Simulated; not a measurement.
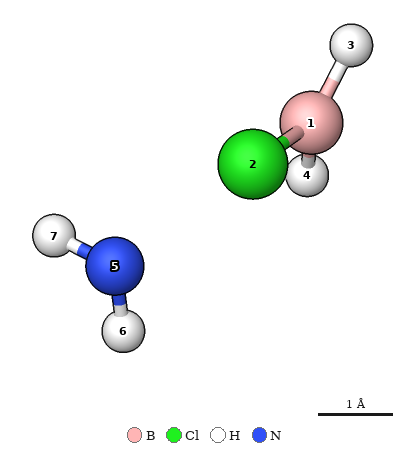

This is the input geometry for a relaxation of BNH4Cl (multiplicity 2). A ball-and-stick model, seen from a free direction.

The run was meant to prepare an end point of a later path (reaction) calculation, from a guessed geometry; whether the relaxed structure still is that end point isn't judged here.

Method: UKS B3LYP/6-31G*.

Input
```yaml
crystal:
  periodic: [false, false, false]
  atoms:
    - { symbol: B, position_ang: [0.013789, 0.00939, -0.046631] }
    - { symbol: Cl, position_ang: [0.468909, -0.253256, 1.6967] }
    - { symbol: H, position_ang: [0.901309, 0.125062, -0.827265] }
    - { symbol: H, position_ang: [-1.14377, 0.044812, -0.314437] }
    - { symbol: "N", position_ang: [0.289688, -0.201511, 4.628571] }
    - { symbol: H, position_ang: [-0.684301, -0.548623, 4.605182] }
    - { symbol: H, position_ang: [0.154377, 0.824126, 4.657881] }
magnetization:
  spin_polarized: true
  initial_magnetization: 1
basis:
  gaussian: { orbitals: "6-31G*" }
hamiltonian:
  xc: b3lyp
relax:
  f_tol: 0.03
  max_steps: 50
```

Command:
```bash
dft run input.yaml --threads 1 --pin off --max-ram 2048MiB --backend cpu --events-out ev --progress --plain --runs-dir out
```

**What does the optimiser find from here?**

The largest moves after the best rigid fit, 0.23 Å, are those of Cl2 and N5. By element the largest moves are Cl 0.23 Å, N 0.23 Å, H 0.19 Å, B 0.06 Å. Some distances before and after: B1–Cl2 1.821 → 1.751 Å. Over 9 accepted moves (11 points after the start) the energy falls by 6.87 kJ/mol. Largest force component: 1.4 eV/Å at the start, 0.0048 eV/Å at the end. The line search rejected the trial steps at points 7, 9 of the run, counted from 0. The forces were under the threshold at step 6 (counted from 0), but the run went on from there. Cost: 16 s on 1 thread of Intel(R) Xeon(R) 6975P-C (Granite Rapids), on a shared host, peak memory 0.16 GiB.

The structure at the end:

```xyz
7

B     0.0340    0.0012   -0.1035
Cl    0.6246   -0.2575    1.5249
H     0.8300    0.0556   -0.9852
H    -1.1394    0.1131   -0.2640
N     0.2483   -0.1774    4.8533
H    -0.6692   -0.5741    4.5900
H     0.0716    0.8390    4.7846
```

The end point in the same view:

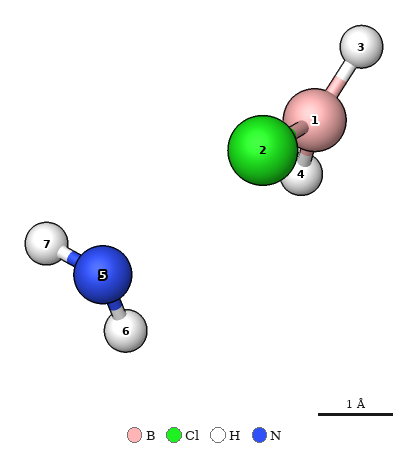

Limits of the set-up: the start holds two separate molecules, 2.9 Å apart at their closest, whose relative position is a soft coordinate and is computed without a dispersion correction.
